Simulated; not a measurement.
## Geometry relaxation, with input and output: CH2AlF2O

- system: CH2AlF2O, multiplicity 2
- method: PBE0/def2-SVP, UKS

Figures and captions count atoms from 1; the log counts them from 0 in places.

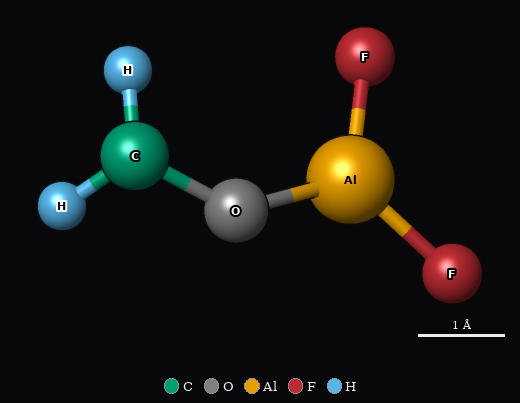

Fig. 1: The input geometry (ball-and-stick view, seen at a tilt). Sticks mark near contacts.

## The input
```yaml
crystal:
  periodic: [false, false, false]
  atoms:
    - {symbol: C, position_ang: [-0.239000, 0.900700, 0.881500]}
    - {symbol: O, position_ang: [-0.459800, -0.316300, 0.222600]}
    - {symbol: Al, position_ang: [0.227600, -1.156300, -1.035300]}
    - {symbol: F, position_ang: [-0.392600, -2.602700, -1.474500]}
    - {symbol: F, position_ang: [1.520300, -0.581200, -1.861800]}
    - {symbol: H, position_ang: [0.609600, 1.454200, 0.465200]}
    - {symbol: H, position_ang: [-1.131100, 1.528900, 0.804800]}
basis:
  gaussian:
    orbitals: def2-SVP
relax: {}
hamiltonian:
  xc: {name: PBE0}
magnetization:
  spin_polarized: true
  initial_magnetization: 1
```

Launched with:
```bash
dft run job.yaml --threads 1 --pin off --max-ram 3480MiB --events-out events.jsonl --progress --plain --runs-dir runs
```

## Output
```
The last accepted step is kept in runs//last_step.txt (removed where the run ends without a failure and the disk answers)
Functional definition: PBE0
  name "PBE0"
  parameter a = 0.25
  parameter kappa = 0.804
  parameter beta = 0.06672455060314922
  exchange = (1 - a)*pbe_x(kappa = kappa, mu = beta*pi^2/3) + a*exact_x
  correlation = pbe_c(beta = beta)
851 factors; integrals over basis functions are off by at most 3.2e-4 eV
mean field evaluation 1: about -15123.7557 eV, gradient 4.2e1 eV
mean field evaluation 2: about -15117.1756 eV, gradient 6.2e1 eV
mean field evaluation 4: about -15129.7461 eV, gradient 2.3e0 eV
mean field evaluation 8: about -15129.7912 eV, gradient 5.2e-2 eV
mean field evaluation 16: about -15129.7913 eV, gradient 2.3e-5 eV
mean field -15129.79125045 eV, -556.0095731133 hartree, gradient 2.3e-5 eV, S^2 0.752719; 0 other end points of the search recorded, 0 dependent functions left out
the calculation of the forces begins
reference -15129.79127966 eV, -556.0095741867 hartree; 24, 23 occupied and 60, 61 virtual orbitals, 851 factors
relax step   1: F+E_penalty+E_count = -15129.79125045 eV  Δ(F+E_penalty+E_count) = +0.000e0 eV  max|allowed force component| = 2.431e0 eV/Å  Δτ_max = 0.0000 Å  (28 SCF iters, accepted)
these checks for a lower state are left out or cut short: starts, cluster_reference, orbital_swaps, neighbouring_geometries, increment
851 factors; integrals over basis functions are off by at most 3.8e-4 eV
mean field -15130.02012878 eV, -556.0179842366 hartree, gradient 2.2e-5 eV, S^2 0.753477; 0 other end points of the search recorded, 0 dependent functions left out
[... from here on the field's lines of each further geometry are left out, up to the last ...]
relax step   2: F+E_penalty+E_count = -15130.02012878 eV  Δ(F+E_penalty+E_count) = -2.289e-1 eV  max|allowed force component| = 1.281e0 eV/Å  Δτ_max = 0.1575 Å  (31 SCF iters, accepted)
relax step   3: F+E_penalty+E_count = -15130.05835487 eV  Δ(F+E_penalty+E_count) = -3.823e-2 eV  max|allowed force component| = 7.466e-1 eV/Å  Δτ_max = 0.1040 Å  (32 SCF iters, accepted)
relax step   4: F+E_penalty+E_count = -15130.10759598 eV  Δ(F+E_penalty+E_count) = -4.924e-2 eV  max|allowed force component| = 3.011e-1 eV/Å  Δτ_max = 0.2000 Å  (31 SCF iters, accepted)
relax step   5: F+E_penalty+E_count = -15130.11052449 eV  Δ(F+E_penalty+E_count) = -2.929e-3 eV  max|allowed force component| = 1.126e-1 eV/Å  Δτ_max = 0.0143 Å  (34 SCF iters, accepted)
relax step   6: F+E_penalty+E_count = -15130.11196781 eV  Δ(F+E_penalty+E_count) = -1.443e-3 eV  max|allowed force component| = 7.083e-2 eV/Å  Δτ_max = 0.0268 Å  (33 SCF iters, accepted)
relax step   7: F+E_penalty+E_count = -15130.11297888 eV  Δ(F+E_penalty+E_count) = -1.011e-3 eV  max|allowed force component| = 8.044e-2 eV/Å  Δτ_max = 0.0399 Å  (33 SCF iters, accepted)
relax step   8: F+E_penalty+E_count = -15130.11352219 eV  Δ(F+E_penalty+E_count) = -5.433e-4 eV  max|allowed force component| = 4.816e-2 eV/Å  Δτ_max = 0.0140 Å  (33 SCF iters, accepted)
relax step   9: F+E_penalty+E_count = -15130.11424381 eV  Δ(F+E_penalty+E_count) = -7.216e-4 eV  max|allowed force component| = 5.100e-2 eV/Å  Δτ_max = 0.0432 Å  (33 SCF iters, accepted)
relax step  10: F+E_penalty+E_count = -15130.11439109 eV  Δ(F+E_penalty+E_count) = -1.473e-4 eV  max|allowed force component| = 7.228e-3 eV/Å  Δτ_max = 0.0134 Å  (26 SCF iters, accepted)
relax step  11: F+E_penalty+E_count = -15130.11442590 eV  Δ(F+E_penalty+E_count) = -3.481e-5 eV  max|allowed force component| = 8.524e-3 eV/Å  Δτ_max = 0.0111 Å  (26 SCF iters, accepted)
relax step  12: F+E_penalty+E_count = -15130.11437479 eV  Δ(F+E_penalty+E_count) = +5.111e-5 eV  max|allowed force component| = 2.074e-2 eV/Å  Δτ_max = 0.0161 Å  (33 SCF iters, rejected (line search))
the calculation of the forces begins
reference -15130.11447673 eV, -556.0214514598 hartree; 24, 23 occupied and 60, 61 virtual orbitals, 851 factors
relax step  13: F+E_penalty+E_count = -15130.11444665 eV  Δ(F+E_penalty+E_count) = -2.075e-5 eV  max|allowed force component| = 3.857e-3 eV/Å  Δτ_max = 0.0078 Å  (25 SCF iters, accepted)
```

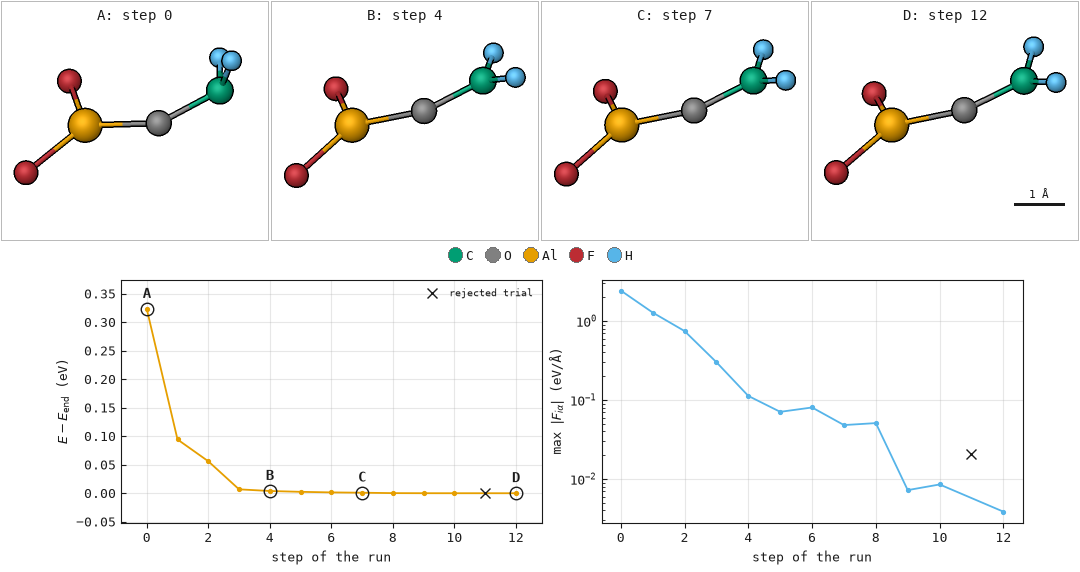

Fig. 2: Frames of the relaxation (ball-and-stick view, seen at an oblique angle) above the curves, on which the letters mark them (the first geometry is step 0 here and step 1 in the log).

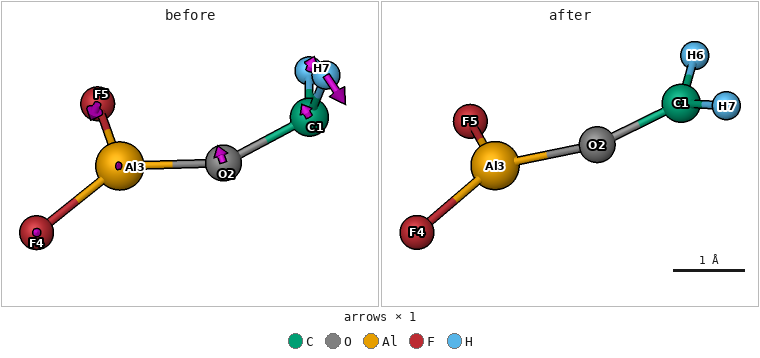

Fig. 3: Before (left) and after (right) the relaxation, at one scale (ball-and-stick view, seen at an oblique angle). The pink arrows give the displacements, at true length. After 12 geometry steps the energy has fallen by 0.323 eV. The largest force component goes from 2.4 to 0.0039 eV/Å. The line search rejected the trial step at point 11 (counted from 0) and went back. H7 moves most after the best rigid fit: 0.53 Å. By element the largest moves are H 0.53 Å, F 0.33 Å, O 0.28 Å, C 0.23 Å, Al 0.09 Å. Distances before and after: C1–O2 1.401 → 1.339 Å, O2–Al3 1.661 → 1.680 Å, Al3–F4 1.634 → 1.646 Å, Al3–F5 1.639 → 1.649 Å. Among the angles that change: H6–C1–H7 108.4° → 122.0°, C1–O2–Al3 136.9° → 144.8°, O2–C1–H6 112.5° → 119.5°. (Atoms are counted from 1 in the order of the input.)

```
851 factors; integrals over basis functions are off by at most 3.4e-4 eV
mean field -15130.11444665 eV, -556.0214503546 hartree, gradient 2.0e-5 eV, S^2 0.753892; 1 other end points of the search recorded, 0 dependent functions left out
the calculation of the forces begins
reference -15130.11447673 eV, -556.0214514598 hartree; 24, 23 occupied and 60, 61 virtual orbitals, 851 factors
Total energy: -15130.11447673 eV, -556.0214514598 hartree
Atom 0 at    -0.300059     1.004235     0.676683 Å, force    -0.002509    -0.001260     0.000559 eV/Å
Atom 1 at    -0.441570    -0.145547     0.004818 Å, force    -0.000095    -0.000488    -0.000331 eV/Å
Atom 2 at     0.278448    -1.190011    -1.096043 Å, force    -0.001039     0.001396     0.001163 eV/Å
Atom 3 at    -0.488283    -2.600260    -1.460207 Å, force    -0.000467    -0.001149    -0.000424 eV/Å
Atom 4 at     1.717627    -0.849427    -1.824408 Å, force     0.000665     0.000649     0.000500 eV/Å
Atom 5 at     0.516649     1.683709     0.415584 Å, force    -0.000411     0.001270     0.000389 eV/Å
Atom 6 at    -1.147811     1.324601     1.286073 Å, force     0.003857    -0.000419    -0.001856 eV/Å
Dipole moment:    -0.022222     0.253220     0.125331 e Å
```

## Trajectory as extended XYZ (Å, eV, eV/Å), 13 frames, from step=1 to step=13
```
7
Properties=species:S:1:pos:R:3:forces:R:3 step=1 energy=-15129.79125
C    -0.2390    0.9007    0.8815   -0.6080  -1.1203  -2.4311
O    -0.4598   -0.3163    0.2226    0.0226   1.7018   1.6723
Al    0.2276   -1.1563   -1.0353    0.2405  -0.2820  -0.2490
F    -0.3926   -2.6027   -1.4745   -0.1880  -0.3735  -0.0977
F     1.5203   -0.5812   -1.8618    0.2872   0.1741  -0.1791
H     0.6096    1.4542    0.4652    0.6601  -0.0745   0.4985
H    -1.1311    1.5289    0.8048   -0.4144  -0.0256   0.7861
7
Properties=species:S:1:pos:R:3:forces:R:3 step=2 energy=-15130.02013
C    -0.2660    0.9315    0.7729   -0.5727   0.0303  -0.7159
O    -0.4699   -0.2847    0.1663    0.0618   1.2806   0.8102
Al    0.2550   -1.1907   -1.0415    0.0123  -0.0516  -0.2698
F    -0.3957   -2.6334   -1.4701   -0.0649  -0.2144   0.0254
F     1.5444   -0.6279   -1.8914    0.1865   0.0516  -0.0309
H     0.6660    1.4911    0.5199   -0.4264  -0.4105   0.1983
H    -1.1988    1.5414    0.9464    0.8034  -0.6859  -0.0174
7
Properties=species:S:1:pos:R:3:forces:R:3 step=3 energy=-15130.05835
C    -0.2769    0.9431    0.7229   -0.4771   0.7306   0.1629
O    -0.4976   -0.2347    0.1164   -0.0703   0.2034  -0.0519
Al    0.2010   -1.1457   -1.1149    0.4260  -0.4675   0.0240
F    -0.3649   -2.6671   -1.4204   -0.0593   0.2353  -0.0222
F     1.5943   -0.6684   -1.8696   -0.2337   0.0430   0.0094
H     0.6674    1.4875    0.5222   -0.3320  -0.2381   0.0791
H    -1.1884    1.5127    1.0458    0.7466  -0.5066  -0.2013
7
Properties=species:S:1:pos:R:3:forces:R:3 step=4 energy=-15130.10760
C    -0.3081    0.9935    0.6572    0.2130  -0.0778  -0.1011
O    -0.5010   -0.1635    0.0077   -0.0796   0.0562   0.0952
Al    0.2515   -1.1886   -1.0907    0.0563   0.0559  -0.0366
F    -0.4187   -2.6503   -1.4301   -0.0416  -0.0517  -0.0007
F     1.6489   -0.7408   -1.8394    0.0505  -0.0275  -0.0339
H     0.6037    1.5680    0.4875    0.1025   0.0185  -0.0577
H    -1.1414    1.4091    1.2103   -0.3011   0.0264   0.1347
7
Properties=species:S:1:pos:R:3:forces:R:3 step=5 energy=-15130.11052
C    -0.3055    0.9933    0.6591    0.0107   0.1126   0.0841
O    -0.4966   -0.1624    0.0109   -0.0421  -0.0581   0.0028
Al    0.2554   -1.1892   -1.0892    0.0403   0.0564  -0.0418
F    -0.4261   -2.6458   -1.4344   -0.0190  -0.0127   0.0119
F     1.6562   -0.7494   -1.8396    0.0080  -0.0356  -0.0029
H     0.6005    1.5774    0.4773    0.0303  -0.0029  -0.0336
H    -1.1489    1.4033    1.2184   -0.0281  -0.0598  -0.0204
7
Properties=species:S:1:pos:R:3:forces:R:3 step=6 energy=-15130.11197
C    -0.3032    0.9951    0.6631   -0.0427   0.0708   0.0702
O    -0.4920   -0.1592    0.0088    0.0020  -0.0356  -0.0146
Al    0.2579   -1.1879   -1.0932    0.0056   0.0584   0.0204
F    -0.4364   -2.6392   -1.4380   -0.0113   0.0008   0.0027
F     1.6691   -0.7651   -1.8330    0.0096  -0.0259  -0.0126
H     0.5894    1.5954    0.4608   -0.0192  -0.0152  -0.0118
H    -1.1498    1.3881    1.2340    0.0559  -0.0533  -0.0543
7
Properties=species:S:1:pos:R:3:forces:R:3 step=7 energy=-15130.11298
C    -0.3000    0.9962    0.6690   -0.0326   0.0204   0.0206
O    -0.4839   -0.1562    0.0082    0.0372  -0.0197  -0.0249
Al    0.2634   -1.1872   -1.0942   -0.0234   0.0488   0.0479
F    -0.4527   -2.6268   -1.4455    0.0017   0.0090  -0.0037
F     1.6862   -0.7862   -1.8238    0.0050  -0.0187  -0.0119
H     0.5703    1.6204    0.4363   -0.0683  -0.0267   0.0182
H    -1.1483    1.3670    1.2524    0.0804  -0.0130  -0.0461
7
Properties=species:S:1:pos:R:3:forces:R:3 step=8 energy=-15130.11352
C    -0.3024    0.9998    0.6668   -0.0121   0.0482   0.0384
O    -0.4735   -0.1526    0.0059    0.0114  -0.0422  -0.0292
Al    0.2657   -1.1877   -1.0953   -0.0082   0.0231   0.0251
F    -0.4584   -2.6238   -1.4452    0.0004   0.0112  -0.0013
F     1.6903   -0.7984   -1.8274    0.0080  -0.0148  -0.0130
H     0.5629    1.6317    0.4402   -0.0438  -0.0196   0.0067
H    -1.1495    1.3582    1.2575    0.0442  -0.0058  -0.0268
7
Properties=species:S:1:pos:R:3:forces:R:3 step=9 energy=-15130.11424
C    -0.3017    1.0027    0.6742    0.0387   0.0369  -0.0010
O    -0.4487   -0.1508    0.0099   -0.0013  -0.0028  -0.0026
Al    0.2753   -1.1895   -1.0941    0.0013  -0.0181  -0.0237
F    -0.4786   -2.6086   -1.4542    0.0133   0.0213   0.0080
F     1.7057   -0.8299   -1.8316   -0.0101  -0.0083   0.0079
H     0.5367    1.6643    0.4296   -0.0510  -0.0329   0.0130
H    -1.1537    1.3391    1.2687    0.0091   0.0039  -0.0017
7
Properties=species:S:1:pos:R:3:forces:R:3 step=10 energy=-15130.11439
C    -0.2985    1.0009    0.6793   -0.0024  -0.0061  -0.0057
O    -0.4467   -0.1488    0.0081   -0.0015  -0.0006   0.0008
Al    0.2760   -1.1891   -1.0954    0.0010  -0.0017  -0.0015
F    -0.4814   -2.6051   -1.4565   -0.0010   0.0003   0.0004
F     1.7099   -0.8371   -1.8286    0.0017  -0.0006  -0.0001
H     0.5273    1.6709    0.4227    0.0054   0.0072   0.0001
H    -1.1515    1.3356    1.2730   -0.0032   0.0015   0.0060
7
Properties=species:S:1:pos:R:3:forces:R:3 step=11 energy=-15130.11443
C    -0.3001    1.0035    0.6771    0.0003  -0.0010  -0.0020
O    -0.4427   -0.1465    0.0056   -0.0009   0.0085   0.0008
Al    0.2770   -1.1890   -1.0973    0.0053  -0.0070   0.0058
F    -0.4854   -2.6027   -1.4576   -0.0010   0.0035  -0.0019
F     1.7150   -0.8460   -1.8270   -0.0029   0.0019  -0.0007
H     0.5211    1.6795    0.4204   -0.0027  -0.0033  -0.0008
H    -1.1498    1.3285    1.2813    0.0019  -0.0026  -0.0012
7
Properties=species:S:1:pos:R:3:forces:R:3 step=12 energy=-15130.11437 accepted=F
C    -0.3012    1.0064    0.6751   -0.0207  -0.0055   0.0133
O    -0.4382   -0.1439    0.0032    0.0068   0.0001   0.0035
Al    0.2815   -1.1922   -1.0942   -0.0152   0.0190  -0.0082
F    -0.4923   -2.5973   -1.4627    0.0014  -0.0082   0.0040
F     1.7207   -0.8557   -1.8245    0.0059  -0.0012   0.0056
H     0.5112    1.6904    0.4137    0.0067   0.0030  -0.0051
H    -1.1468    1.3196    1.2919    0.0151  -0.0071  -0.0130
7
Properties=species:S:1:pos:R:3:forces:R:3 step=13 energy=-15130.11445
C    -0.3001    1.0042    0.6767   -0.0025  -0.0013   0.0006
O    -0.4416   -0.1455    0.0048   -0.0001  -0.0005  -0.0003
Al    0.2784   -1.1900   -1.0960   -0.0010   0.0014   0.0012
F    -0.4883   -2.6003   -1.4602   -0.0005  -0.0011  -0.0004
F     1.7176   -0.8494   -1.8244    0.0007   0.0006   0.0005
H     0.5166    1.6837    0.4156   -0.0004   0.0013   0.0004
H    -1.1478    1.3246    1.2861    0.0039  -0.0004  -0.0019
```

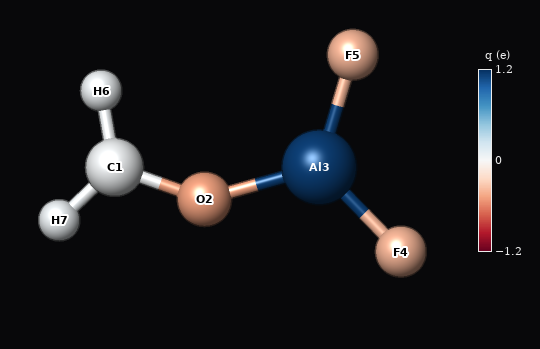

Fig. 4: Mulliken charges, as the colour of each atom (ball-and-stick view, seen on its broad side; atoms are numbered from 1 in the order of the input). By element: C +0.04, O −0.48, Al +1.13, F −0.40 and H +0.06 e.

## Summary

| quantity | value |
| --- | --- |
| outcome | converged |
| total energy | −556.021451 hartree |
| basis functions | 84 |
| largest force | 0.004 eV/Å |
| ⟨S²⟩ | 0.754 |
| SCF solution under orbital rotations | stable |
| dipole moment | 1.36 D |
| hardware | 1 thread of AMD EPYC (Zen 5), 176 GiB of memory available, shared host |
| wall time | 30 s |
| peak memory | 0.23 GiB |
